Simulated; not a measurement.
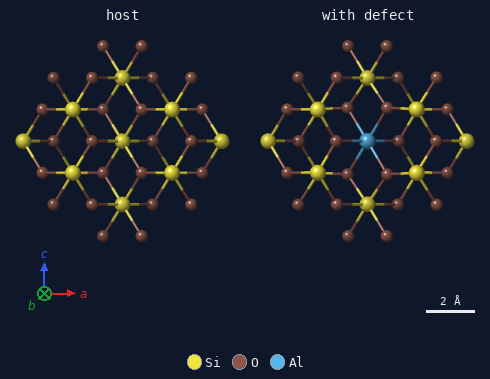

Left: perfect SiO$_{2}$. Right: the same region with one point defect, after relaxing the atoms in a supercell of 72 sites. Style: ball-and-stick. Shown: the atoms within 4.6 Å of one point, in a slice 5.0 Å thick across the line of sight, along the b axis.

Level of theory: DFT, PBEsol, PAW, plane waves. Set-up: plane-wave cutoff 420 eV; k-point mesh 1 × 1 × 1; mesh shifted by (0.25, 0.25, 0.25); no spin polarisation. Fermi-Dirac smearing of 0.01 eV. A uniform background neutralises the charged cell. The axes drawn are those of the host's conventional cell.

Q: What kind of defect was made?

A: A silicon atom is replaced by aluminium.

The charge state of the cell is −1.

Q: How does the lattice respond?

A: In the host the Si atom has 6 O at 1.77 to 1.81 Å; the Al atom ends with 6 O at 1.84 to 1.88 Å. Of the host's atoms, an oxygen atom moves furthest from its site, by 0.08 Å.

Limits of the set-up: the periodic images lie only 8.0 Å apart, so the values are limited by the cell's size; the cell is charged, on a uniform background, and energies carry no finite-size correction.

Run time: the PBEsol relaxation behind this (72 atoms in its input) took 4.3 s of wall time on one NVIDIA GB300 GPU, with 8 threads of Arm Neoverse V2. The command was `dft run in.yaml --threads 8 --pin off --max-ram 118750MiB --runs-dir r --events-out ev --progress --plain --backend cuda --devices 0,`. The machine was shared with other jobs. The program was a development build.
